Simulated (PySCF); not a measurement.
C4H10BS (SMILES CB(C)[CH]CS) (doublet)

Input file:

```
{"job": {"kind": "epr", "basis": "pcH-1"}, "charge": 0, "multiplicity": 2}
C     -1.627851     1.480818    -0.314185
B     -0.600115     0.299846    -0.079154
C     -0.987707    -1.176909    -0.520861
C      0.728814     0.582730     0.593858
C      1.679968    -0.429943     1.050928
S      2.997698    -0.518985    -0.274439
H     -1.806530     1.617702    -1.380649
H     -2.600540     1.255520     0.120254
H     -1.299200     2.435896     0.087744
H     -1.098640    -1.810264     0.360011
H     -1.925318    -1.226385    -1.068357
H     -0.225359    -1.650867    -1.139195
H      1.088529     1.598194     0.711735
H      1.262884    -1.428767     1.151241
H      2.241447    -0.153514     1.943006
H      2.164321    -0.866129    -1.253347
```

Launched as:

```sh
OMP_NUM_THREADS=1 python probes_run.py task.json out
```

Geometry: GFN2-xTB.

Method: UKS B3LYP, pcH-1 on B C H S, non-relativistic, mean-field spin-orbit, GIAO in PySCF 2.14.0, density-fitted response routines.

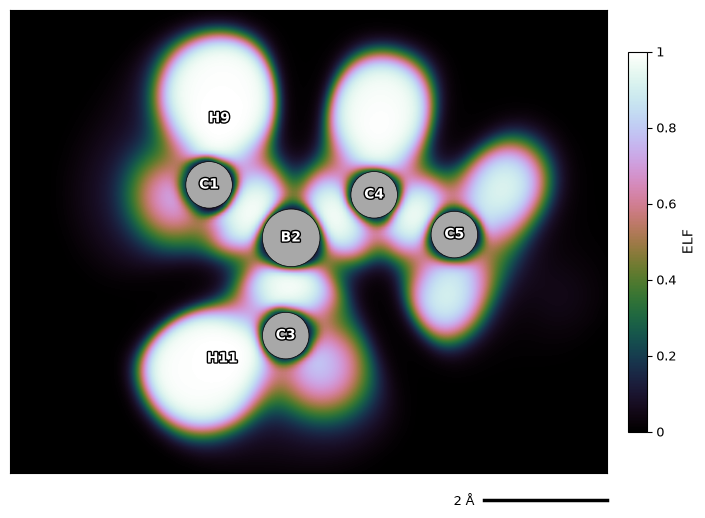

Figure 1. Electron localisation function on the plane of atoms B2, C1 and H9. Grey discs cover the atomic cores.

Q: Describe what can be read from this map.

A:
- The plane passes through C, B and H nuclei.
- C–C (1.46 Å): the ELF peaks at about 0.95 between the atoms: a shared electron pair.
- C–B (1.52 Å): the ELF peaks at about 0.95 between the atoms; localised, covalent bonding.
- C–H (1.09 Å): the ELF climbs to about 1 towards the hydrogen, as it does in any bond to H (an ordinary covalent bond to hydrogen).
- C–B (1.58 Å): the ELF peaks at about 1 between the atoms, as expected for localised, covalent bonding.

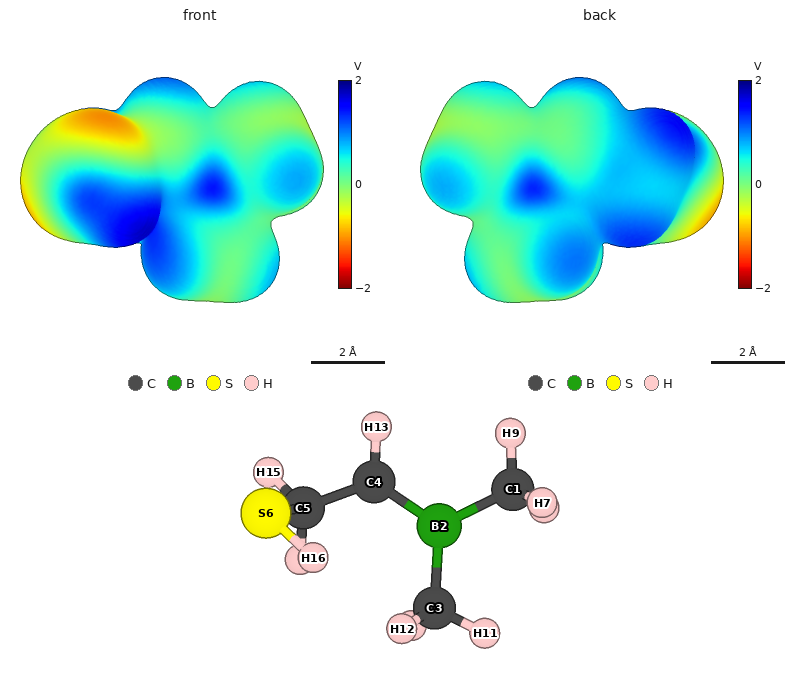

Figure 2. The electrostatic potential painted on the density surface at 0.004 e/bohr³, seen from the front and from behind; the colour scale runs from red (negative) to blue (positive). The bare structure is drawn below in the same view.

Q: Which sites attract a positive test charge, and which a negative one?

A: A positive charge is drawn to the negative regions and a negative charge to the positive ones. The most negative region (about −1.0 V, or −23 kcal/mol for a unit charge) lies over S6, the most positive (about +1.7 V, or +39 kcal/mol for a unit charge) over H16.

Timing: the PySCF run behind this (16 atoms in its input) took 72 s of wall time on one thread of Arm Neoverse V1, with a peak memory of 0.94 GiB. The host was shared with other jobs.
